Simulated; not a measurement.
# Au(100) / 2 layers V(100) / Au(100): conductance against the span of the density's k-mesh

A convergence study of Au(100) / 2 layers V(100) / Au(100) over the span of the density's k-mesh.

Program: an electronic-structure code. Level of theory: plane-wave DFT, PBE, PAW files; ballistic transport by layer matching (Landauer), zero bias. Results are calculated unless marked as measured.

### Step 1. The starting structure

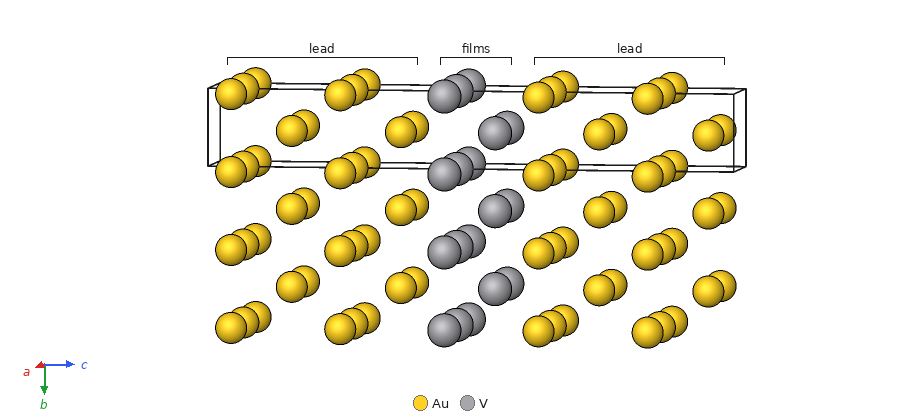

The starting structure, seen from the side, with the c axis across the page (gold yellow, vanadium grey). 2×3×1 cells are drawn. Some periodic images of atoms are drawn too.

The cell holds 10 atoms: 8 Au and 2 V. Cell: a = 2.884 Å, b = 2.884 Å, c = 19.645 Å, α = 90.0°, β = 90.0°, γ = 90.0°. It derives from Au and V. Regions: lead, 8 atoms (8 Au); films, 2 atoms (2 V). The structure is stacked along c, and the current runs across the ab planes.

### Step 2. Rung 1

This rung of a ladder sets the span of the density's k-mesh to 8 Å, coarser than advised. Energies from -0.27 to 0.27 eV in steps of 0.036 eV cover the slope of the Fermi function at 300 K, so the program can form a conductance.

input.yaml

```yaml
crystal:
  lattice:
    - [2.8837582304, 0.0, 0.0]
    - [0.0, 2.8837582304, 0.0]
    - [0.0, 0.0, 19.6448778934]
  atoms:
    - { symbol: Au, position: [0.0, 0.0, 0.0518996608] }
    - { symbol: Au, position: [0.5, 0.5, 0.1556989825] }
    - { symbol: Au, position: [0.0, 0.0, 0.2594983042] }
    - { symbol: Au, position: [0.5, 0.5, 0.3632976259] }
    - { symbol: V, position: [0.0, 0.0, 0.4575986434] }
    - { symbol: V, position: [0.5, 0.5, 0.5424013566] }
    - { symbol: Au, position: [0.0, 0.0, 0.6367023741] }
    - { symbol: Au, position: [0.5, 0.5, 0.7405016958] }
    - { symbol: Au, position: [0.0, 0.0, 0.8443010175] }
    - { symbol: Au, position: [0.5, 0.5, 0.9481003392] }
kpoints:
  mp_grid: { grid: [3, 3, 1] }
hamiltonian:
  xc: pbe
scf:
  occupations: { method: fermi_dirac, width: 0.1 }
output:
  transmission:
    leads: [[0, 1]]
    kmesh: [16, 16]
    e_range: [-0.27, 0.27]
    de: 0.036
```

Run with:

```
$ dft run input.yaml --threads 4 --pin off --max-ram 8192MiB --backend cpu --events-out ev --progress --plain --runs-dir out
```

Numbers of over 12 decimals in the logs are rounded to 6 here.

Log:

```text
Engine: dft, aarch64-unknown-linux-gnu
Pseudopotentials: kind: paw
Pseudopotential: Au, paw, valence charge 19, recommended cutoff 420 eV (normal), Au.paw
Pseudopotential: V, paw, valence charge 13, recommended cutoff 420 eV (normal), V.paw
Functional definition: PBE
  parameter kappa = 0.804
  parameter beta = 0.066725
  exchange = pbe_x(kappa = kappa, mu = beta*pi^2/3)
  correlation = pbe_c(beta = beta)
Crystal: 10 atoms, lattice volume = 163.368 Å³
Basis set: ecut = 420 eV, 3173 PW (Γ)
Bands: 107, of which v1, the nominal top of the filled ones, is band 89 counted from 1 (88 counted from 0)
Symmetry: 16 space group operations
Space group: P4/nmm (ITA 129), of the structure as read, at distance tolerance 5.5e-5 Å
k-points: 3 of 9
Non-local potential: Au, projectors of the file, l = 0: 3, l = 1: 2, l = 2: 2, l = 3: 1
Non-local potential: V, projectors of the file, l = 0: 3, l = 1: 2, l = 2: 3, l = 3: 1
PAW form: soft (Blöchl's): semilocal exchange-correlation on the pseudo side does not see the compensation charge
PAW one-centre angular grid: Au, 590 points (default); XC on 64 Gauss nodes
PAW one-centre angular grid: V, 590 points (default); XC on 64 Gauss nodes
Initial density: superposition of atomic densities (neutral atoms: chi_scale 0, normalization atom), corrected by the library's trained network
Initial wavefunctions: pseudopotential atomic-orbital guess
Functional: x = pbe(κ = 0.804, μ = 0.219515), c = pbe(β = 0.066725)
SCF iter   1: F=—  HF=-111020.980161 eV  |F-HF|=—  |Δ(HF+E_count)|=         —  Δρ=1.64e-2  dr2=8.84e0  ethr=1.77e-3  ⟨swp⟩=4.3  Hψ=925  notcnv=0  defer=3
preconditioner: auto → Kerker (q_TF=auto, 2.768 Å⁻¹)  [metal: Δε(μ)=0.158 eV  Ē_g=8.019 eV  σ=0.100 eV  W_gap=0.38  n_scr=60 (ndim 8)  ℏωp=28.8 eV  f_vac=0.000  D(μ)=6.54/eV (n_scr^D=52)]
SCF iter   2: F=—  HF=-111020.913144 eV  |F-HF|=—  |Δ(HF+E_count)|=   6.70e-2  Δρ=9.52e-3  dr2=4.31e0  ethr=1.77e-3  ⟨swp⟩=1.0  Hψ=372  notcnv=0  defer=3
SCF iter   3: F=—  HF=-111020.845079 eV  |F-HF|=—  |Δ(HF+E_count)|=   6.81e-2  Δρ=2.72e-3  dr2=1.17e-1  ethr=1.77e-3  ⟨swp⟩=1.0  Hψ=310  notcnv=0  defer=3
SCF iter   4: F=—  HF=-111020.839394 eV  |F-HF|=—  |Δ(HF+E_count)|=   5.68e-3  Δρ=8.25e-4  dr2=4.17e-2  ethr=6.56e-5  ⟨swp⟩=1.0  Hψ=372  notcnv=0  defer=11
SCF iter   5: F=—  HF=-111020.837647 eV  |F-HF|=—  |Δ(HF+E_count)|=   1.75e-3  Δρ=4.33e-4  dr2=6.47e-3  ethr=2.34e-5  ⟨swp⟩=1.0  Hψ=310  notcnv=0  defer=11
SCF iter   6: F=—  HF=-111020.837206 eV  |F-HF|=—  |Δ(HF+E_count)|=   4.42e-4  Δρ=1.66e-4  dr2=5.95e-4  ethr=3.63e-6  ⟨swp⟩=1.0  Hψ=310  notcnv=0  defer=11
SCF iter   7: F=—  HF=-111020.837114 eV  |F-HF|=—  |Δ(HF+E_count)|=   9.17e-5  Δρ=7.34e-5  dr2=1.05e-4  ethr=3.35e-7  ⟨swp⟩=1.7  Hψ=315  notcnv=0  defer=11
SCF iter   8: F=—  HF=-111020.837243 eV  |F-HF|=—  |Δ(HF+E_count)|=   1.29e-4  Δρ=3.26e-5  dr2=1.94e-5  ethr=5.89e-8  ⟨swp⟩=1.3  Hψ=324  notcnv=0  defer=11
SCF iter   9: F=—  HF=-111020.837222 eV  |F-HF|=—  |Δ(HF+E_count)|=   2.09e-5  Δρ=1.13e-5  dr2=1.16e-6  ethr=1.09e-8  ⟨swp⟩=1.3  Hψ=314  notcnv=0  defer=11
SCF iter  10: F=—  HF=-111020.837222 eV  |F-HF|=—  |Δ(HF+E_count)|=   6.60e-8  Δρ=5.09e-6  dr2=1.97e-7  ethr=6.52e-10  ⟨swp⟩=2.0  Hψ=379  notcnv=0  defer=11
SCF iter  11: F=-111020.837222 eV  HF=-111020.837222 eV  |F-HF|=4.83e-8  |Δ(HF+E_count)|=   1.60e-8  Δρ=1.93e-6  dr2=5.10e-8  ethr=5.62e-11  ⟨swp⟩=7.7  Hψ=867  notcnv=0
SCF 1 converged in 11 iterations: F = -111020.837222 eV  dr2 = 5.10e-8
  greatest PAW one-centre occupation: 1.000 electrons in one spin orbital (limit 2), on the Au atom at site 6 (counted from 0), in its partial waves of l = 0
transmission: 131 of 1305 steps passed
transmission: 261 of 1305 steps passed
[...]
transmission: 1305 of 1305 steps passed
SCF converged after 11 iterations
Free energy (F): -111020.837222 eV
Harris-Foulkes:  -111020.837222 eV  (|F-HF|=4.83e-8)
Internal energy: -111020.573947 eV  (E = F + TS)
E sigma→0 (E₀):  -111020.705584 eV
Entropy (-TS):   -0.263275 eV (-26.327 meV/atom)
Fermi energy:    20.071860 eV
--- Per-component energies (eV) ---
  E_band       = -1964.091431
  E_kinetic    = 5510.745719
  E_local      = -16127.168815  (includes V_loc(G=0)·N_el)
  E_nonlocal   = 498.026889
  E_hartree    = 6987.229950
  E_xc         = -2087.946465
  E_vxc        = -2536.776447  (∫ρ·V_xc dr)
  E_paw        = -79876.215989  (= ΣΔE_a)
  E_vpaw       = -3283.383613  (= ΣTr[D̂ρ^β])
  E_aug_tail   = 0.012344  (compensation charges beyond the density's cutoff)
  E_ewald      = -25925.257580
  E_smearing   = -0.263275  (= −TS)
  E_closure    = -0.000000  (closes the sum)
  Σ components = -111020.837222   (vs F -111020.837222, Δ=0.00e0)
--- Band table (eV) ---
  k-point 0: bands = [... 85 lower, 18.2727, 18.3009, 18.4972, 18.4972, 19.5778, 19.8657, 20.2279, 20.2279, ... 14 higher]
  k-point 1: bands = [... 85 lower, 18.3029, 18.3980, 18.8925, 19.5399, 20.0395, 20.2338, 20.2480, 20.4875, ... 14 higher]
  k-point 2: bands = [... 85 lower, 18.7074, 19.7501, 20.0568, 20.8407, 20.8585, 20.8971, 21.2586, 21.5880, ... 14 higher]
--- Transmission ---
  basis      : 69 plane waves across, 29 finite elements along
  points     : 45, standing for a mesh of 16 x 16
  filling    : by the input's occupations and mesh, since the crystals that have channels conduct as metals do. If one of these is a semiconductor, that mesh has misplaced its level
  energies   : 16 from -0.270000 to 0.270000 eV about the Fermi level, 0.036000 eV apart; the leads are filled to 0.000000 eV, and channels, transmission and decay are at 0.018000 eV
  crystal 0  : Au1, at the sites [0, 1], period 2.0391 Å, over 16.31 Å; its Hamiltonian steps by up to 64.6 meV: too much for a lead, lay more layers or, if its atoms are ordered, name the step of that order
    offset         : up to 0.0000 Å between an atom of the period and one for which it stands
    filled         : the energies don't show the level at which it is neutral, so that its conductances can be far off (widen output.transmission.e_range or lay more layers, and without a second SCF fill by fermi_dirac at their temperature on more k-points)
    channels       : 9.101562e-1 a spin
    conductance    : 8.4546e14 S/m² at 300 K; may be off by some 0.0 % by where its bands' edges are placed, 9.1 % from the k-mesh
    slowest decay  : 0.0779 /Å at (0.4375, 0.4375)
  junction   : crystal 0 to crystal 0, 0.70 to 18.30 Å
    transmission   : 4.662985e-1 a spin
    conductance    : 4.4382e14 S/m² at 300 K (3.6425e14 on every other point, 4.3889e14 on every other energy)
    error estimate : 1.1 % from the energy spacing and 0.0 % from band edges of the leads and from resonances (wavevectors taken as independent; lower de), 15.0 % from the k-mesh, 51.0 % from the steps of its leads' Hamiltonians or their offsets (lay more layers)
    resistance     : 1.0703e-3 Ω µm² beyond half of each lead's own
```

The job ended after 26 s (4 threads of Arm Neoverse V1, shared host; peak memory 0.48 GiB).

The run finished; it serves as a test, and its numbers are not taken as the result.

### Step 3. Rung 2

This rung of a ladder sets the span of the density's k-mesh to 12 Å, coarser than advised.

Changes to input.yaml since step 2:

```diff
@@ -17,3 +17,3 @@
 kpoints:
-  mp_grid: { grid: [3, 3, 1] }
+  mp_grid: { grid: [5, 5, 1] }
 hamiltonian:
```

Log:

```text
[...]
Crystal: 10 atoms, lattice volume = 163.368 Å³
Basis set: ecut = 420 eV, 3173 PW (Γ)
Bands: 107, of which v1, the nominal top of the filled ones, is band 89 counted from 1 (88 counted from 0)
Symmetry: 16 space group operations
[...]
k-points: 6 of 25
[...]
SCF iter   1: F=—  HF=-111019.540530 eV  |F-HF|=—  |Δ(HF+E_count)|=         —  Δρ=6.76e-3  dr2=1.41e0  ethr=1.77e-3  ⟨swp⟩=4.8  Hψ=1865  notcnv=0  defer=11
[...]
SCF iter  10: F=-111019.509120 eV  HF=-111019.509120 eV  |F-HF|=2.30e-8  |Δ(HF+E_count)|=   7.00e-9  Δρ=1.63e-6  dr2=2.56e-8  ethr=5.62e-11  ⟨swp⟩=7.8  Hψ=1562  notcnv=0
SCF 1 converged in 10 iterations: F = -111019.509120 eV  dr2 = 2.56e-8
[...]
transmission: 131 of 1305 steps passed
transmission: 261 of 1305 steps passed
[...]
transmission: 1305 of 1305 steps passed
SCF converged after 10 iterations
Free energy (F): -111019.509120 eV
[...]
Internal energy: -111019.292849 eV  (E = F + TS)
E sigma→0 (E₀):  -111019.400985 eV
Entropy (-TS):   -0.216271 eV (-21.627 meV/atom)
Fermi energy:    20.196150 eV
[...]
--- Band table (eV; the first three rows and the last of 6) ---
  k-point 0: bands = [... 85 lower, 18.1947, 18.3343, 18.4272, 18.4272, 19.5755, 19.9989, 20.3146, 20.3643, ... 14 higher]
  k-point 1: bands = [... 85 lower, 18.2756, 18.3594, 18.6366, 19.3390, 19.7281, 20.2981, 20.3119, 20.6735, ... 14 higher]
  k-point 2: bands = [... 85 lower, 18.4891, 18.6041, 19.2111, 19.8362, 20.1217, 20.2320, 20.2838, 20.5884, ... 14 higher]
  k-point 5: bands = [... 85 lower, 19.3528, 20.8926, 20.9484, 21.3944, 21.4058, 21.5214, 21.7861, 22.3908, ... 14 higher]
--- Transmission ---
  basis      : 69 plane waves across, 29 finite elements along
  points     : 45, standing for a mesh of 16 x 16
[...]
filled         : 107.5 meV under the level at which it is neutral
    channels       : 9.101562e-1 a spin
[...]
slowest decay  : 0.1149 /Å at (0.5000, 0.1875)
  junction   : crystal 0 to crystal 0, 0.70 to 18.30 Å
    transmission   : 5.106148e-1 a spin
[...]
resistance     : 9.9838e-4 Ω µm² beyond half of each lead's own
```

The job ended after 26 s (4 threads; peak memory 0.62 GiB; 96 s of CPU time).

The run finished; it serves as a test, and its numbers are not taken as the result.

### Step 4. Rung 3

This rung of a ladder sets the span of the density's k-mesh to 18 Å.

Changes to input.yaml since step 3:

```diff
@@ -17,3 +17,3 @@
 kpoints:
-  mp_grid: { grid: [5, 5, 1] }
+  mp_grid: { grid: [7, 7, 1] }
 hamiltonian:
```

Log:

```text
[...]
Crystal: 10 atoms, lattice volume = 163.368 Å³
Basis set: ecut = 420 eV, 3173 PW (Γ)
Bands: 107, of which v1, the nominal top of the filled ones, is band 89 counted from 1 (88 counted from 0)
Symmetry: 16 space group operations
[...]
k-points: 10 of 49
[...]
SCF iter   1: F=—  HF=-111019.159208 eV  |F-HF|=—  |Δ(HF+E_count)|=         —  Δρ=5.79e-3  dr2=6.07e-1  ethr=1.77e-3  ⟨swp⟩=4.8  Hψ=3134  notcnv=0  defer=11
[...]
SCF iter  10: F=-111019.148018 eV  HF=-111019.148018 eV  |F-HF|=9.58e-9  |Δ(HF+E_count)|=   3.73e-9  Δρ=9.39e-7  dr2=1.03e-8  ethr=5.62e-11  ⟨swp⟩=6.9  Hψ=2323  notcnv=0
SCF 1 converged in 10 iterations: F = -111019.148018 eV  dr2 = 1.03e-8
[...]
transmission: 131 of 1305 steps passed
transmission: 261 of 1305 steps passed
[...]
transmission: 1305 of 1305 steps passed
SCF converged after 10 iterations
Free energy (F): -111019.148018 eV
[...]
Internal energy: -111018.902555 eV  (E = F + TS)
E sigma→0 (E₀):  -111019.025287 eV
Entropy (-TS):   -0.245463 eV (-24.546 meV/atom)
Fermi energy:    20.253928 eV
[...]
--- Band table (eV; the first three rows and the last of 10) ---
  k-point 0: bands = [... 85 lower, 18.1222, 18.3612, 18.3669, 18.3669, 19.5652, 20.0656, 20.3600, 20.4395, ... 14 higher]
  k-point 1: bands = [... 85 lower, 18.1948, 18.3161, 18.3474, 19.1771, 19.8956, 20.1661, 20.4221, 20.4662, ... 14 higher]
  k-point 2: bands = [... 85 lower, 18.3033, 18.6615, 18.7654, 19.5956, 20.0266, 20.2982, 20.5591, 20.7557, ... 14 higher]
  k-point 9: bands = [... 85 lower, 19.9795, 20.8168, 21.5437, 21.6089, 21.7622, 21.9411, 22.0459, 22.5114, ... 14 higher]
--- Transmission ---
  basis      : 69 plane waves across, 29 finite elements along
  points     : 45, standing for a mesh of 16 x 16
[...]
filled         : 18.2 meV over the level at which it is neutral
    channels       : 9.414062e-1 a spin
[...]
slowest decay  : 0.1180 /Å at (0.5000, 0.2500)
  junction   : crystal 0 to crystal 0, 0.70 to 18.30 Å
    transmission   : 5.283832e-1 a spin
[...]
resistance     : 1.0081e-3 Ω µm² beyond half of each lead's own
```

Elapsed: 26 s, on 4 threads; peak memory 0.66 GiB.

This run has no spin polarisation, although V can carry a moment.

Numbers from this step:

```yaml
free_energy: -111019.1480 eV
energy_at_zero_smearing: -111019.0253 eV
fermi_energy: 20.25 eV
cell_area: 8.316 Å²
step_of_the_lead_s_potential: 41.7 meV
ballistic_conductance_of_the_lead: 8.75e14 S/m²
estimated_errors_of_the_lead_s_conductance: 0, 8.9, 0.2 % (band edges, k-mesh, distance from neutral)
lead_conductance_per_cell: 0.9396 G₀
conductance_of_the_junction: 4.65e14 S/m²
junction_conductance_per_cell: 0.4991 G₀
estimated_errors_of_the_junction_s_conductance: 0.4, 0, 16.6, 31.1, 1.3 % (energy step, band edges, k-mesh, leads' steps, distance from neutral)
area_resistance_that_the_stack_adds_contact_term_taken_off_spin_by_spin: 1.008 fΩ m²
```

Per spin. Transmission, zone mean against energy, zero at the Fermi level:

```
energy (eV)  transmission, zone mean
     -0.270                    0.469
     -0.234                    0.455
     -0.198                    0.434
     -0.162                    0.389
     -0.126                    0.397
     -0.090                    0.427
     -0.054                    0.462
     -0.018                    0.520
      0.018                    0.528
      0.054                    0.457
      0.090                    0.460
      0.126                    0.432
      0.162                    0.433
      0.198                    0.487
      0.234                    0.443
      0.270                    0.426
```

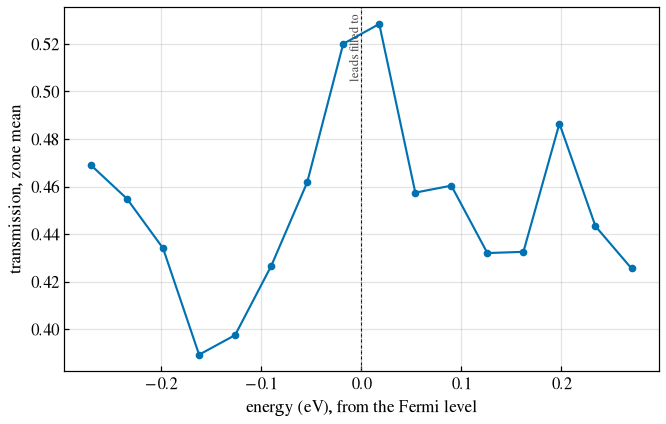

Transmission, zone mean against energy.

The lead's potential steps by 42 meV from period to period, which the log calls too much for a lead. The program estimates the junction's conductance to 17 % from the k-mesh, 1.3 % from the leads' distance from neutral and 31 % from their steps; more lead layers would test the latter.

### Step 5. Rung 4

This rung of a ladder sets the span of the density's k-mesh to 27 Å.

Changes to input.yaml since step 4:

```diff
@@ -17,3 +17,3 @@
 kpoints:
-  mp_grid: { grid: [7, 7, 1] }
+  mp_grid: { grid: [10, 10, 2] }
 hamiltonian:
```

Log:

```text
[...]
Crystal: 10 atoms, lattice volume = 163.368 Å³
Basis set: ecut = 420 eV, 3173 PW (Γ)
Bands: 107, of which v1, the nominal top of the filled ones, is band 89 counted from 1 (88 counted from 0)
Symmetry: 16 space group operations
[...]
k-points: 42 of 200
[...]
--- Transmission ---
  basis      : 69 plane waves across, 29 finite elements along
  points     : 45, standing for a mesh of 16 x 16
[...]
filled         : 14.8 meV under the level at which it is neutral
    channels       : 9.414062e-1 a spin
[...]
slowest decay  : 0.1371 /Å at (0.5000, 0.2500)
  junction   : crystal 0 to crystal 0, 0.70 to 18.30 Å
    transmission   : 5.231764e-1 a spin
[...]
resistance     : 9.9910e-4 Ω µm² beyond half of each lead's own
[key lines of the parts left out:]
SCF converged after 9 iterations
Free energy (F): -111019.033395 eV
Fermi energy:    20.180077 eV
```

Run time: 35 s. Hardware: 4 threads; peak memory 0.92 GiB.

Numbers from this step:

* free energy: -111019.0334 eV
* energy at zero smearing: -111018.8991 eV
* Fermi energy: 20.18 eV
* step of the lead's potential: 4.7 meV
* ballistic conductance of the lead: 8.71e14 S/m²
* estimated errors of the lead's conductance: 0, 8.5, 0.3 % (band edges, k-mesh, distance from neutral)
* lead conductance per cell: 0.9347 G₀
* conductance of the junction: 4.66e14 S/m²
* junction conductance per cell: 0.4998 G₀
* estimated errors of the junction's conductance: 0.3, 0, 17.1, 3.4, 0.4 % (energy step, band edges, k-mesh, leads' steps, distance from neutral)
* area resistance that the stack adds (contact term taken off, spin by spin): 0.9991 fΩ m²

Per spin. Transmission, zone mean against energy, zero at the Fermi level:

```
energy (eV)  transmission, zone mean
     -0.270                    0.474
     -0.234                    0.458
     -0.198                    0.437
     -0.162                    0.398
     -0.126                    0.386
     -0.090                    0.420
     -0.054                    0.459
     -0.018                    0.518
      0.018                    0.523
      0.054                    0.473
      0.090                    0.456
      0.126                    0.442
      0.162                    0.428
      0.198                    0.469
      0.234                    0.459
      0.270                    0.451
```

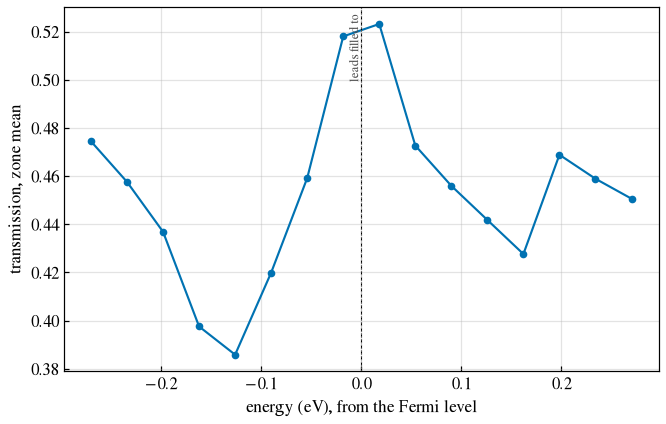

Transmission, zone mean, plotted against energy.

The conductance of the junction is 4.7e14 S/m², 0.14 % over the 4.7e14 S/m² of the last finished run, within the error estimates, leads' steps apart, of 17 and 17 %.

(Part 1 of 2 ends here.)

[Logs are printed without paths, hosts, clocks, repeated set-up lines and the standing remarks that a program may print on its own settings, such as how far it seeks lower states.]

[Hosts, paths, dates, database ids (printed as entryN), source tags and the programs' standing remarks are cut or masked in the printed files.]
